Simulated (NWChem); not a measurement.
## Single-point calculation of SiH2O2

The run: single-point calculation of SiH2O2. Method and program: MP2/6-31G*, RHF (NWChem 7.3.0).

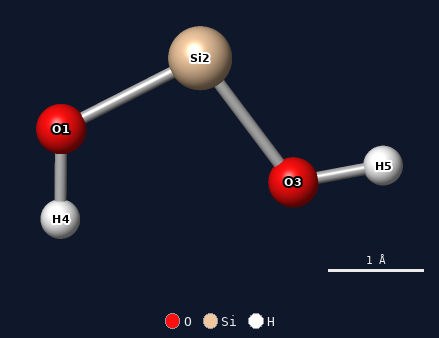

**Figure 1.** The structure (ball-and-stick view, seen at a tilt; atoms are numbered from 1 in the order of the input). Bond lengths as drawn: H–O 0.96 Å and O–Si 1.64 to 1.66 Å.

Input
```
start h2o2si
memory stack 880 mb heap 220 mb global 1100 mb

geometry units bohr noautosym nocenter noautoz
   O   9.38925543 -6.62067437  5.97743050
   Si  7.42671816 -8.83840026  5.05097337
   O   5.19230599 -7.04085498  3.76682888
   H   8.92443949 -4.89257653  5.63939629
   H   3.77217680 -7.91953983  3.05786033
end

basis spherical bse
   * library 6-31G*
end

scf
   thresh 1e-08
   maxiter 80
   print low
end

mp2
   freeze core 7
   tight
end

task mp2 energy
```

Command:
```bash
nwchem h2o2si.nw > h2o2si.out
```

Output
```
Northwest Computational Chemistry Package (NWChem) 7.3.0
             --------------------------------------------------------

           Job information
           ---------------

    nwchem branch   = 7.3.0
    use scalapack   = T
    input           = h2o2si.nw
    prefix          = h2o2si.
    data base       = ./h2o2si.db
    status          = startup
    nproc           =        1

           Memory information
           ------------------

    heap     =     28835834 doubles =      220.0 Mbytes
    stack    =    115343359 doubles =      880.0 Mbytes
    global   =    144179200 doubles =     1100.0 Mbytes (distinct from heap & stack)
    total    =    288358393 doubles =     2200.0 Mbytes
    verify   = yes
    hardfail = no

           Directory information
           ---------------------

  0 permanent = .
  0 scratch   = .

                                NWChem Input Module
                                -------------------

                             Geometry "geometry" -> ""
                             -------------------------

 Output coordinates in a.u. (scale by  1.000000000 to convert to a.u.)

  No.       Tag          Charge          X              Y              Z
 ---- ---------------- ---------- -------------- -------------- --------------
    1 O                    8.0000     9.38925543    -6.62067437     5.97743050
    2 Si                  14.0000     7.42671816    -8.83840026     5.05097337
    3 O                    8.0000     5.19230599    -7.04085498     3.76682888
    4 H                    1.0000     8.92443949    -4.89257653     5.63939629
    5 H                    1.0000     3.77217680    -7.91953983     3.05786033

      Atomic Mass
      -----------

      O                 15.994910
      Si                27.976930
      H                  1.007825

 Effective nuclear repulsion energy (a.u.)     103.6463068066

            Nuclear Dipole moment (a.u.)
            ----------------------------
        X                 Y               Z
 ---------------- ---------------- ----------------
   233.3231618900  -245.8419548000   157.3649588400

            XYZ format geometry
            -------------------
     5
 geometry
 O                     4.96858036    -3.50351025     3.16312023
 Si                    3.93005029    -4.67708034     2.67286019
 O                     2.74765020    -3.72586027     1.99332014
 H                     4.72261034    -2.58904019     2.98424021
 H                     1.99615014    -4.19084030     1.61815012

 ==============================================================================
                                internuclear distances
 ------------------------------------------------------------------------------
       center one      |      center two      | atomic units |       a.u.
 ------------------------------------------------------------------------------
    2 Si               |   1 O                |     3.10293  |     3.10293
    3 O                |   2 Si               |     3.14210  |     3.14210
    4 H                |   1 O                |     1.82117  |     1.82117
    5 H                |   3 O                |     1.81425  |     1.81425
 ------------------------------------------------------------------------------
                         number of included internuclear distances:          4
 ==============================================================================

 ==============================================================================
                                 internuclear angles
 ------------------------------------------------------------------------------
        center 1       |       center 2       |       center 3       |  degrees
 ------------------------------------------------------------------------------
    2 Si               |   1 O                |   4 H                |   117.47
    1 O                |   2 Si               |   3 O                |    99.38
    2 Si               |   3 O                |   5 H                |   116.06
 ------------------------------------------------------------------------------
                            number of included internuclear angles:          3
 ==============================================================================

 Summary of "ao basis" -> "" (spherical)
 ------------------------------------------------------------------------------
       Tag                 Description            Shells   Functions and Types
 ---------------- ------------------------------  ------  ---------------------
 *                           6-31G*                   on all atoms

                      Basis "ao basis" -> "ao basis" (spherical)
                      -----
  [basis functions not shown]

 Summary of "ao basis" -> "ao basis" (spherical)
 ------------------------------------------------------------------------------
       Tag                 Description            Shells   Functions and Types
 ---------------- ------------------------------  ------  ---------------------
 O                           6-31G*                  6       14   3s2p1d
 Si                          6-31G*                  8       18   4s3p1d
 H                           6-31G*                  2        2   2s

                                 NWChem SCF Module
                                 -----------------

  ao basis        = "ao basis"
  functions       =    50
  atoms           =     5
  closed shells   =    16
  open shells     =     0
  charge          =   0.00
  wavefunction    = RHF
  input vectors   = atomic
  output vectors  = ./h2o2si.movecs
  use symmetry    = F
  symmetry adapt  = F

 Forming initial guess at       0.0s

 Starting SCF solution at       0.2s

       Final RHF  results
       ------------------

         Total SCF energy =   -439.853776409640
      One-electron energy =   -815.875991452027
      Two-electron energy =    272.375908235803
 Nuclear repulsion energy =    103.646306806584

        Time for solution =      3.4s

                   NWChem MP2 Semi-direct Energy/Gradient Module
                   ---------------------------------------------

  Basis functions       =     50
  Molecular orbitals    =     50
  Frozen core           =      7
  Frozen virtuals       =      0
  Active alpha occupied =      9
  Active beta occupied  =      9
  Active alpha virtual  =     34
  Active beta virtual   =     34
  Use MO symmetry       = F
  Use skeleton AO sym   = F

  AO/Fock/Back tols     =   1.0D-11  1.0D-11  1.0D-11

 GA uses MA = F    GA memory limited = T

 Available:
  local mem=  1.26D+08
 global mem=  1.44D+08
 local disk=  0.00D+00
   1 passes of   9:        3145728                      12903                   1327731.
   1 passes of   9: M    126153940           G      144174200           F     123008212.

 Semi-direct pass number   1 of   1  for RHF alpha+beta  at        3.6s
 Done moints_semi at        4.1s
 Done maket at        4.1s
 Done multipass loop at        4.1s

          -------------------------------------------
          SCF energy                -439.853776409640
          Correlation energy          -0.432389783654
          Singlet pairs               -0.261324551046
          Triplet pairs               -0.171065232608
          Total MP2 energy          -440.286166193294
          -------------------------------------------

          ---------------------------------------------------
                    Spin Component Scaled (SCS) MP2
          Same spin pairs                     -0.114043488405
          Same spin scaling factor             0.333333333333
          Opposite spin pairs                 -0.318346295249
          Opposite spin scaling fact.          1.200000000000
          SCS-MP2 correlation energy          -0.420030050433
          Total SCS-MP2 energy              -440.273806460073
          ---------------------------------------------------

 -----------------------
 Task  times  cpu:        4.1s     wall:        4.1s
 Total times  cpu:        4.1s     wall:        4.1s
```

Results in brief

```tsv
quantity	value
outcome	converged
total energy	−440.286166 hartree
SCF energy	−439.853776 hartree
correlation energy	−0.432390 hartree
basis functions	50
hardware	1 thread of Intel Xeon (Sapphire Rapids), 16 GiB of memory available, shared host
wall time	4.8 s
peak memory	0.11 GiB
```
